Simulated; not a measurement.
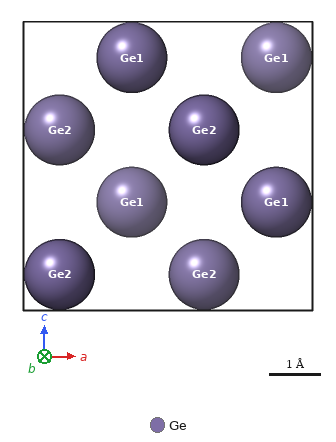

Fig. 1: The input geometry (spheres-only view of the cell 4 times as large as that of the calculation, set on its symmetry axes, along the b axis; atoms are numbered from 1 in the order of the input).

Geometry relaxation, with input and output: Ge

- system: Ge (Fd-3m, 2 atoms in the cell)
- method: DFT, PBE, PAW with the program's default frozen-core files, scalar-relativistic, no spin polarisation

The structure was built on a prototype by a generator; it need not be a known phase. It belongs to a series of runs on one base structure; here: bulk cell relaxed. Figures and captions count atoms from 1; the log counts them from 0 in places.

**Log**
```
Engine: dft, x86_64-unknown-linux-gnu
Pseudopotentials: kind: paw
Pseudopotential: Ge, paw, valence charge 14, recommended cutoff 420 eV (normal), Ge.paw
Functional definition: PBE
  parameter kappa = 0.804
  parameter beta = 0.06672455060314922
  exchange = pbe_x(kappa = kappa, mu = beta*pi^2/3)
  correlation = pbe_c(beta = beta)
Crystal: 2 atoms, lattice volume = 48.074 Å³
Basis set: ecut = 420 eV, 941 PW (Γ), exchange–correlation on 60×60×60 points (8 copies of the dense FFT grid, shifted against one another)
Bands: 18, of which v1, the nominal top of the filled ones, is band 14 counted from 1 (13 counted from 0)
Symmetry: 48 space group operations
Space group: Fd-3m (ITA 227), of the structure as read, at distance tolerance 3.6e-5 Å
k-points: 47 of 1000
Non-local potential: Ge, projectors of the file, l = 0: 2, l = 1: 2, l = 2: 3, l = 3: 1
PAW form: soft (Blöchl's): semilocal exchange-correlation on the pseudo side does not see the compensation charge
PAW one-centre angular grid: Ge, 590 points (default); XC on 64 Gauss nodes
Initial density: superposition of atomic densities (neutral atoms: chi_scale 0, normalization atom), corrected by the library's trained network
Initial wavefunctions: pseudopotential atomic-orbital guess
Functional: x = pbe(κ = 0.804, μ = 0.2195149727645171), c = pbe(β = 0.06672455060314922)
SCF iter   1: F=—  HF=-8589.964668 eV  |F-HF|=—  |Δ(HF+E_count)|=         —  Δρ=1.65e-3  dr2=1.65e-3  ethr=1.77e-3  ⟨swp⟩=6.0  Hψ=3930  notcnv=0
preconditioner: auto → none  [insulator: Δε(μ)=0.213 eV  Ē_g=23.200 eV  σ=0.020 eV  W_gap=0.68  n_scr=14 (ndim 8)  ℏωp=28.3 eV  f_vac=0.091  D(μ)=0.14/eV (n_scr^D=0)  ε∞_Penn≈2.5]
SCF iter   2: F=—  HF=-8589.964447 eV  |F-HF|=—  |Δ(HF+E_count)|=   2.21e-4  Δρ=8.79e-4  dr2=3.03e-4  ethr=5.89e-6  ⟨swp⟩=2.0  Hψ=2022  notcnv=0
SCF iter   3: F=—  HF=-8589.964511 eV  |F-HF|=—  |Δ(HF+E_count)|=   6.31e-5  Δρ=2.71e-4  dr2=3.13e-5  ethr=1.08e-6  ⟨swp⟩=2.0  Hψ=1548  notcnv=0
SCF iter   4: F=—  HF=-8589.964538 eV  |F-HF|=—  |Δ(HF+E_count)|=   2.79e-5  Δρ=8.65e-5  dr2=3.09e-6  ethr=1.12e-7  ⟨swp⟩=2.0  Hψ=1496  notcnv=0
iter 5 did not close the SCF: its close was put off for the readings that it lacked (scf_convergence_deferred on its scf_iter line)
SCF iter   5: F=-8589.964542 eV  HF=-8589.964542 eV  |F-HF|=8.12e-8  |Δ(HF+E_count)|=   3.86e-6  Δρ=1.47e-5  dr2=5.14e-8  ethr=1.10e-8  ⟨swp⟩=2.0  Hψ=1507  notcnv=0
SCF iter   6: F=-8589.964542 eV  HF=-8589.964542 eV  |F-HF|=2.42e-9  |Δ(HF+E_count)|=   6.68e-9  Δρ=2.55e-6  dr2=1.44e-9  ethr=1.84e-10  ⟨swp⟩=5.0  Hψ=4693  notcnv=0
SCF 1 converged in 6 iterations: F = -8589.964542 eV  dr2 = 1.44e-9
  greatest PAW one-centre occupation: 0.998 electrons in one spin orbital (limit 2), on the Ge atom at site 1 (counted from 0), in its partial waves of l = 2
relax step   1: F+E_penalty+E_count = -8589.96454226 eV  Δ(F+E_penalty+E_count) = +0.000e0 eV  max|allowed force component| = 2.776e-17 eV/Å  Δτ_max = 0.0000 Å  P = -0.332 GPa  Ω = 48.074 Å³  (6 SCF iters, dr2 threshold 1.00e-7 eV, accepted)
Crystal: 2 atoms, lattice volume = 47.845 Å³
Initial density: handed on by an earlier stage of this run
Initial wavefunctions: those handed on with the density
iter 1 solved again at ethr=1.12e-7 eV; its pass at ethr=3.10e-3 eV (dr2=3.12e-5 eV) is discarded
SCF iter   1: F=—  HF=-8589.964850 eV  |F-HF|=—  |Δ(HF+E_count)|=         —  Δρ=2.08e-4  dr2=2.39e-5  ethr=1.12e-7  ⟨swp⟩=2.0  Hψ=4651  notcnv=0
preconditioner: auto → none  [insulator: Δε(μ)=0.213 eV  Ē_g=23.223 eV  σ=0.020 eV  W_gap=0.61  n_scr=14 (ndim 8)  ℏωp=28.4 eV  f_vac=0.083  D(μ)=0.14/eV (n_scr^D=0)  ε∞_Penn≈2.5]
SCF iter   2: F=—  HF=-8589.964855 eV  |F-HF|=—  |Δ(HF+E_count)|=   4.98e-6  Δρ=9.87e-5  dr2=4.77e-6  ethr=8.53e-8  ⟨swp⟩=1.0  Hψ=846  notcnv=0
SCF iter   3: F=-8589.964856 eV  HF=-8589.964856 eV  |F-HF|=3.38e-8  |Δ(HF+E_count)|=   1.26e-6  Δρ=1.71e-5  dr2=4.63e-8  ethr=7.14e-10  ⟨swp⟩=6.0  Hψ=5309  notcnv=0
SCF 2 converged in 3 iterations: F = -8589.964856 eV  dr2 = 4.63e-8
relax step   2: F+E_penalty+E_count = -8589.96485581 eV  Δ(F+E_penalty+E_count) = -3.136e-4 eV  max|allowed force component| = 7.401e-17 eV/Å  Δτ_max = 0.0000 Å  P = -0.055 GPa  Ω = 47.845 Å³  energy of the carried Pulay correction = +3.575e-5 eV  (3 SCF iters, dr2 threshold 2.00e-7 eV, accepted)
Crystal: 2 atoms, lattice volume = 47.799 Å³
iter 1 solved again at ethr=4.25e-9 eV; its pass at ethr=3.10e-3 eV (dr2=1.19e-6 eV) is discarded
SCF iter   1: F=—  HF=-8589.964866 eV  |F-HF|=—  |Δ(HF+E_count)|=         —  Δρ=4.94e-5  dr2=1.07e-6  ethr=4.25e-9  ⟨swp⟩=2.0  Hψ=4651  notcnv=0
preconditioner: auto → none  [insulator: Δε(μ)=0.213 eV  Ē_g=23.227 eV  σ=0.020 eV  W_gap=0.59  n_scr=14 (ndim 8)  ℏωp=28.4 eV  f_vac=0.083  D(μ)=0.14/eV (n_scr^D=0)  ε∞_Penn≈2.5]
SCF iter   2: F=—  HF=-8589.964871 eV  |F-HF|=—  |Δ(HF+E_count)|=   4.62e-6  Δρ=2.29e-5  dr2=2.16e-7  ethr=3.82e-9  ⟨swp⟩=2.4  Hψ=1524  notcnv=0
SCF iter   3: F=—  HF=-8589.964871 eV  |F-HF|=—  |Δ(HF+E_count)|=   1.35e-7  Δρ=7.33e-6  dr2=1.31e-8  ethr=7.71e-10  ⟨swp⟩=2.8  Hψ=1512  notcnv=0
SCF iter   4: F=-8589.964871 eV  HF=-8589.964871 eV  |F-HF|=6.82e-10  |Δ(HF+E_count)|=   3.80e-9  Δρ=1.29e-6  dr2=4.27e-10  ethr=2.71e-11  ⟨swp⟩=6.9  Hψ=4395  notcnv=0
SCF 3 converged in 4 iterations: F = -8589.964871 eV  dr2 = 4.27e-10
relax step   3: F+E_penalty+E_count = -8589.96487086 eV  Δ(F+E_penalty+E_count) = -1.504e-5 eV  max|allowed force component| = 7.228e-17 eV/Å  Δτ_max = 0.0000 Å  P = +0.000 GPa  Ω = 47.799 Å³  energy of the carried Pulay correction = +4.285e-5 eV  (4 SCF iters, dr2 threshold 7.59e-9 eV, accepted)
Initial wavefunctions: pseudopotential atomic-orbital guess (no wavefunctions were taken with the density)
iter 1 solved again at ethr=1.83e-7 eV; its pass at ethr=3.10e-3 eV (dr2=5.14e-5 eV) is discarded
SCF iter   1: F=—  HF=-8589.964822 eV  |F-HF|=—  |Δ(HF+E_count)|=         —  Δρ=4.02e-6  dr2=2.21e-9  ethr=1.83e-7  ⟨swp⟩=3.0  Hψ=5979  notcnv=0
eigensolver tolerance schedule: the retry pair's looser diagonalisation over-reported the residual by 23203.27 of it (diagonalisation noise at an unbounded share of the residual, at the tolerance the schedule requests for it); recorded, not acted on — ethr = c·dr2/N_el stays at c = 1.0e-1
preconditioner: auto → none  [insulator: Δε(μ)=0.213 eV  Ē_g=23.226 eV  σ=0.020 eV  W_gap=0.59  n_scr=14 (ndim 8)  ℏωp=28.4 eV  f_vac=0.083  D(μ)=0.14/eV (n_scr^D=0)  ε∞_Penn≈2.5]
SCF iter   2: F=—  HF=-8589.964826 eV  |F-HF|=—  |Δ(HF+E_count)|=   4.80e-6  Δρ=2.26e-6  dr2=8.06e-10  ethr=7.91e-12  ⟨swp⟩=3.0  Hψ=1981  notcnv=0
SCF iter   3: F=—  HF=-8589.964826 eV  |F-HF|=—  |Δ(HF+E_count)|=   1.85e-9  Δρ=4.74e-7  dr2=4.02e-11  ethr=2.88e-12  ⟨swp⟩=2.0  Hψ=1425  notcnv=0
SCF iter   4: F=-8589.964826 eV  HF=-8589.964826 eV  |F-HF|=5.46e-12  |Δ(HF+E_count)|=  8.00e-11  Δρ=4.13e-8  dr2=6.68e-13  ethr=1.00e-12  ⟨swp⟩=5.0  Hψ=3202  notcnv=0
SCF 4 converged in 4 iterations: F = -8589.964826 eV  dr2 = 6.68e-13
relax step   4: F+E_penalty+E_count = -8589.96482638 eV  Δ(F+E_penalty+E_count) = +4.448e-5 eV  max|allowed force component| = 9.252e-17 eV/Å  Δτ_max = 0.0000 Å  P = +0.000 GPa  Ω = 47.799 Å³  stress off target by 2.80e-4 GPa  SCF on the basis re-selected at this cell (its energy is not comparable with the rows above)  (4 SCF iters)
```

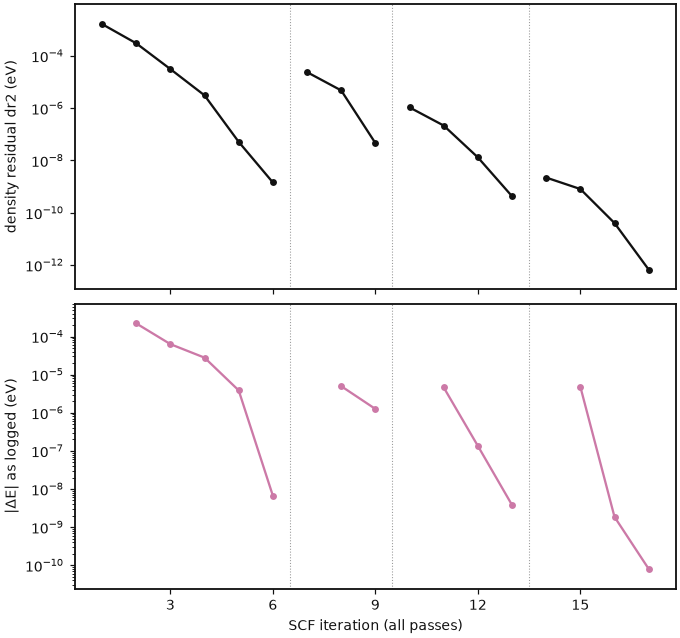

Fig. 2: Convergence of the self-consistent field: density residual dr2 and size of the energy change against the SCF iteration. The dotted lines part the SCF passes of the relaxation: geometry steps, rejected trials and re-solves on a re-selected basis. The passes take 6, 3, 4 and 4 iterations.

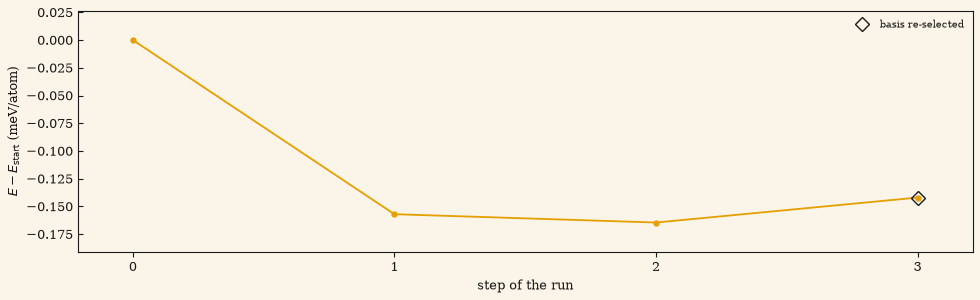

Fig. 3: Progress of the relaxation, step by step (the first geometry is step 0 here and step 1 in the log). The atoms keep their places relative to the cell (all moves are under 0.005 Å). The volume changes by −0.6 %, with a = b = c 5.772 → 5.761 Å (−0.2 %). Among the contacts that change: Ge1–Ge2 2.499 → 2.495 Å. The space group stays Fd-3m (No. 227). After 2 geometry steps the energy has fallen by 0.2 meV per atom. All forces vanish by symmetry, so only the cell relaxes. The pressure goes from −0.33 to 0.00 GPa. A last SCF at the same geometry on a re-selected plane-wave basis shifts the energy by +0.0 meV per atom. (Atoms are counted from 1 in the order of the input.)

```
basis re-selected at this cell: Δ(F+E_penalty+E_count) = +4.448e-5 eV, ΔP = +0.000 GPa vs the last step (what re-selecting the basis moved, of the pressure what is left beyond the Pulay correction that the steps carried, after the strain that the cell walked since its last selection, with what the two solves' SCF thresholds leave and, on support functions, any second-order correction that the steps lacked; it is no measure of the basis error at this ecutwfc). This SCF's stress stands 2.80e-4 GPa from its target on what of the cell is left free (relax.cell.stress_tol is 5.00e-2 GPa) and its largest allowed force component is 9.25e-17 eV/Å (relax.f_tol is 5.00e-3 eV/Å): within both
SCF converged after 4 iterations
Free energy (F): -8589.964826 eV
Harris-Foulkes:  -8589.964826 eV  (|F-HF|=5.46e-12)
Internal energy: -8589.964660 eV  (E = F + TS)
E sigma→0 (E₀):  -8589.964743 eV
Entropy (-TS):   -0.000167 eV (-0.083 meV/atom)
Fermi energy:    7.869206 eV
--- Per-component energies (eV) ---
  E_band       = -315.468381
  E_kinetic    = 221.733002
  E_local      = -5018.272375  (includes V_loc(G=0)·N_el)
  E_nonlocal   = 836.388768
  E_hartree    = 2199.088354
  E_xc         = -150.587268
  E_vxc        = -128.459994  (∫ρ·V_xc dr)
  E_paw        = -4039.285258  (= ΣΔE_a)
  E_vpaw       = -625.035199  (= ΣTr[D̂ρ^β])
  E_aug_tail   = 0.000780  (compensation charges beyond the density's cutoff)
  E_ewald      = -2639.030662
  E_smearing   = -0.000167  (= −TS)
  E_closure    = 0.000000  (closes the sum)
  Σ components = -8589.964826   (vs F -8589.964826, Δ=0.00e0)
--- Forces (eV/Å), atoms counted from 1 ---
  atom   1  Ge    -0.00000000    -0.00000000    -0.00000000
  atom   2  Ge     0.00000000     0.00000000     0.00000000
  max |Σ_I F_I| component: 3.70e-17 eV/Å
--- Stress (GPa, compression-positive) ---
        0.000280       0.000000       0.000000
       -0.000000       0.000280      -0.000000
        0.000000      -0.000000       0.000280
  P = ⅓ Tr σ = 0.0003 GPa (0.003 kbar)
--- Band table (eV; the first three rows and the last of 47) ---
  k-point 0: bands = ["-16.8545", "-16.8545", "-16.8545", "-16.8229", "-16.8229", "-16.6389", "-16.6389", "-16.6389", "-16.6304", "-16.6304", "-4.4953", "7.4221", "7.8766", "7.8766", "7.8766", "10.4014", "10.4014", "10.4014"]
  k-point 1: bands = ["-16.8595", "-16.8595", "-16.8531", "-16.8161", "-16.8161", "-16.6477", "-16.6477", "-16.6405", "-16.6226", "-16.6226", "-4.3794", "5.8891", "7.6631", "7.6631", "8.6455", "10.6895", "10.6895", "10.9004"]
  k-point 2: bands = ["-16.8672", "-16.8672", "-16.8492", "-16.8039", "-16.8039", "-16.6586", "-16.6586", "-16.6449", "-16.6142", "-16.6142", "-4.0388", "4.0771", "7.2487", "7.2487", "8.5337", "11.2272", "11.2272", "12.3506"]
  k-point 46: bands = ["-16.8952", "-16.8952", "-16.7766", "-16.7766", "-16.7290", "-16.7290", "-16.7002", "-16.7002", "-16.5830", "-16.5830", "-0.7385", "-0.7385", "4.2837", "4.2837", "11.1631", "11.1631", "13.4488", "13.4488"]
--- Relaxed structure (3 steps of the walk, 3 accepted, 1 SCFs on fresh bases) ---
  F+E_penalty+E_count = -8589.96482638 eV   max|allowed force component| = 9.252e-17 eV/Å   (the final SCF, on the basis selected at the relaxed cell)
  cell:  # Å, volume = 47.7994 Å³
    - [7.643058049343384e-35, 2.8804751513926177, 2.8804751513926177]
    - [2.8804751513926177, 1.0190744065791179e-34, 2.8804751513926177]
    - [2.8804751513926177, 2.8804751513926177, 7.643058049343386e-35]
  atoms:
    - { symbol: Ge, position: [-0.125, -0.125, -0.125] }
    - { symbol: Ge, position: [0.125, 0.125, 0.125] }
```

**File v_z.tsv**
```
# z_ang	v_es[eV]	v_tot[eV]
# format = dft-planar-average/11
# xc	pbe
# density_cutoff_ev	1680
# datasets	Ge=:simpson_from_first_knot:soft
# lattice	0.000000000	2.880475151	2.880475151
# lattice	2.880475151	0.000000000	2.880475151
# lattice	2.880475151	2.880475151	0.000000000
# sites	2
# site	32	-0.720118788	-0.720118788	-0.720118788
# site	32	0.720118788	0.720118788	0.720118788
0.000000	-1.334940e0	-1.289696e1
0.135787	-1.211137e0	-1.271302e1
0.271574	-8.223332e-1	-1.217188e1
0.407361	-1.667591e-1	-1.129683e1
0.543148	6.736972e-1	-1.015680e1
0.678935	1.574641e0	-8.872004e0
0.814721	2.504357e0	-7.484497e0
0.950508	3.507247e0	-5.956174e0
1.086295	4.583947e0	-4.299675e0
1.222082	5.718934e0	-2.583045e0
1.357869	6.888169e0	-9.026932e-1
1.493656	8.005391e0	6.311317e-1
1.629443	8.917595e0	1.869574e0
1.765230	9.519885e0	2.698782e0
1.901017	9.845790e0	3.157917e0
2.036804	9.951973e0	3.310115e0
2.172590	9.845790e0	3.157917e0
2.308377	9.519885e0	2.698782e0
2.444164	8.917595e0	1.869574e0
2.579951	8.005391e0	6.311317e-1
2.715738	6.888169e0	-9.026932e-1
2.851525	5.718934e0	-2.583045e0
2.987312	4.583947e0	-4.299675e0
3.123099	3.507247e0	-5.956174e0
3.258886	2.504357e0	-7.484497e0
3.394673	1.574641e0	-8.872004e0
3.530459	6.736972e-1	-1.015680e1
3.666246	-1.667591e-1	-1.129683e1
3.802033	-8.223332e-1	-1.217188e1
3.937820	-1.211137e0	-1.271302e1
```

**Trajectory as extended XYZ (Å, eV, eV/Å), 4 frames, from step=1 to step=4**
```
2
Lattice="0.0000 2.8860 2.8860 2.8860 0.0000 2.8860 2.8860 2.8860 0.0000" Properties=species:S:1:pos:R:3:forces:R:3 step=1 energy=-8589.96454 pressure_GPa=-0.33
Ge   -0.7215   -0.7215   -0.7215    0.0000   0.0000   0.0000
Ge    0.7215    0.7215    0.7215    0.0000   0.0000   0.0000
2
Lattice="0.0000 2.8814 2.8814 2.8814 0.0000 2.8814 2.8814 2.8814 0.0000" Properties=species:S:1:pos:R:3:forces:R:3 step=2 energy=-8589.96486 pressure_GPa=-0.06
Ge   -0.7203   -0.7203   -0.7203    0.0000   0.0000   0.0000
Ge    0.7203    0.7203    0.7203    0.0000   0.0000   0.0000
2
Lattice="0.0000 2.8805 2.8805 2.8805 0.0000 2.8805 2.8805 2.8805 0.0000" Properties=species:S:1:pos:R:3:forces:R:3 step=3 energy=-8589.96487 pressure_GPa=0.00
Ge   -0.7201   -0.7201   -0.7201    0.0000   0.0000   0.0000
Ge    0.7201    0.7201    0.7201    0.0000   0.0000   0.0000
2
Lattice="0.0000 2.8805 2.8805 2.8805 0.0000 2.8805 2.8805 2.8805 0.0000" Properties=species:S:1:pos:R:3:forces:R:3 step=4 energy=-8589.96483 pressure_GPa=0.00
Ge   -0.7201   -0.7201   -0.7201    0.0000   0.0000   0.0000
Ge    0.7201    0.7201    0.7201    0.0000   0.0000   0.0000
```

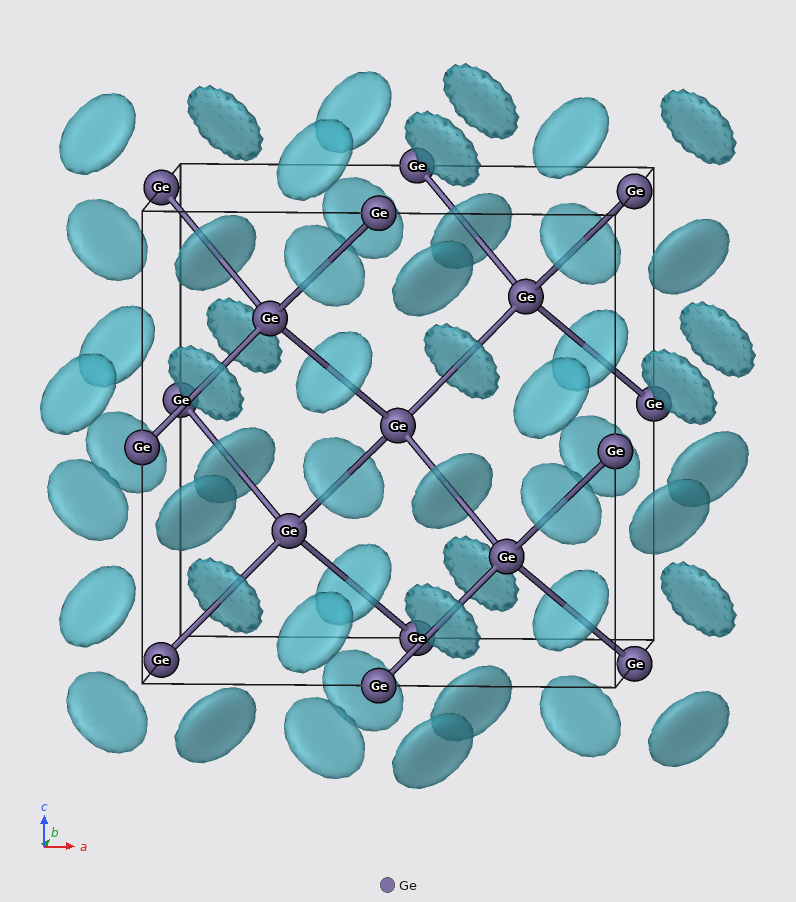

Fig. 4: Isosurface of the electron localisation function at 0.7 (cyan), seen at an oblique angle. Only the valence region is drawn (cores and ρ < 0.01 e/Å³ removed). Sticks mark near contacts. The outline is the cell set on symmetry axes. Values along the shortest contacts: Core electrons are frozen (PAW), so the fields are smoothed inside the atomic spheres.

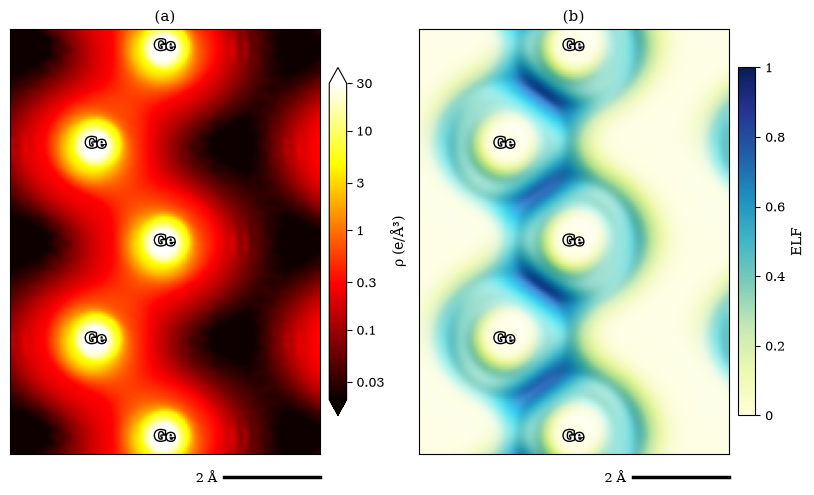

Fig. 5: (a) valence charge density (pseudo); (b) electron localisation function on the (110) plane of the conventional cell. Atoms in the plane: Ge. Ge–Ge (2.49 Å): the density is about 0.47 e/Å³ at the midpoint; the ELF peaks at about 0.80 between the atoms (a shared electron pair). Away from the nuclei the density in this plane falls to 0.02 e/Å³ at its lowest.

The run was set up as follows.

**Input file**
```yaml
crystal:
  lattice:
    - [0.0, 2.8859806916, 2.8859806916]
    - [2.8859806916, 0.0, 2.8859806916]
    - [2.8859806916, 2.8859806916, 0.0]
  atoms:
    - { symbol: Ge, position: [-0.125, -0.125, -0.125] }
    - { symbol: Ge, position: [0.125, 0.125, 0.125] }
kpoints:
  mp_grid: { grid: [10, 10, 10] }
scf:
  occupations: { method: fermi_dirac, width: 0.02 }
hamiltonian:
  xc: pbe
  pseudopotentials: { kind: paw }
output:
  forces: true
  stress: true
  write_density: true
  write_potential: true
  elf: true
  volumetric_format: npy
relax:
  f_tol: 0.005
  max_steps: 40
  cell: {}
```

Launched with:
```bash
dft run input.yaml --threads 2 --pin off --max-ram 4096MiB --backend cpu --events-out ev --progress --plain --runs-dir out
```

**Summary**

- outcome: converged
- space group (tolerance 0.01 Å): Fd-3m (227)
- electrons treated: 28
- free energy: −8589.9648 eV
- Fermi energy: 7.869 eV
- pressure: 0.00 GPa
- final volume: 47.80 Å³
- largest force (length of the vector) at the end: under 0.001 eV/Å
- final cell: a = 4.074 Å, b = 4.074 Å, c = 4.074 Å, α = 60.00°, β = 60.00°, γ = 60.00°
- hardware: 2 threads of Intel Xeon (Granite Rapids), 64 GiB of memory available, shared host
- wall time: 1.8 s (CPU time 3.4 s)
- peak memory: 0.41 GiB
